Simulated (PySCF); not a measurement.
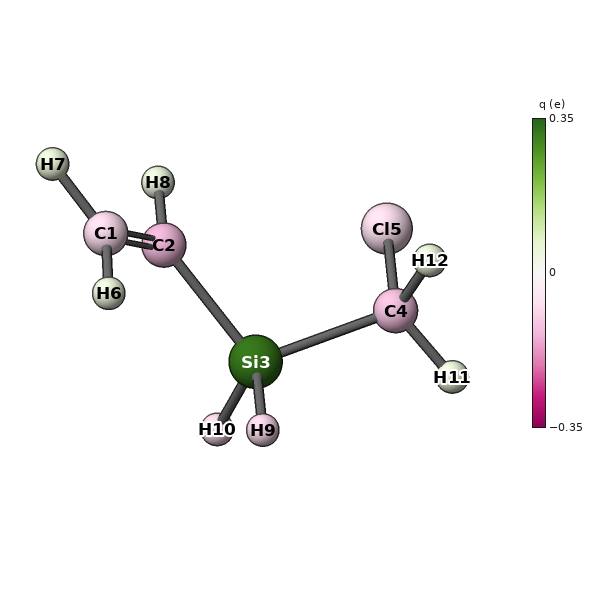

Atoms are coloured by their Hirshfeld charges. Computed geometry: PBE0-D3(BJ)/def2-SVP optimisation. No frequency run is at hand to confirm it as a minimum. Properties computed with PBE0/cc-pVDZ, gas phase (PySCF 2.14.0).

Give the Hirshfeld charges atom by atom.

```json
{"atom": "C1", "value (e)": "−0.07"}
{"atom": "C2", "value (e)": "−0.14"}
{"atom": "Si3", "value (e)": "0.32"}
{"atom": "C4", "value (e)": "−0.12"}
{"atom": "Cl5", "value (e)": "−0.07"}
{"atom": "H6", "value (e)": "0.04"}
{"atom": "H7", "value (e)": "0.05"}
{"atom": "H8", "value (e)": "0.04"}
{"atom": "H9", "value (e)": "−0.08"}
{"atom": "H10", "value (e)": "−0.08"}
{"atom": "H11", "value (e)": "0.05"}
{"atom": "H12", "value (e)": "0.05"}
```

Cost: the PBE0/cc-pVDZ NMR shielding run behind this (12 atoms in its input) needed 9.2 s (wall time) on one thread of Arm Neoverse V2, with a peak memory of 0.62 GiB. The host was shared with other jobs, which can slow a run.
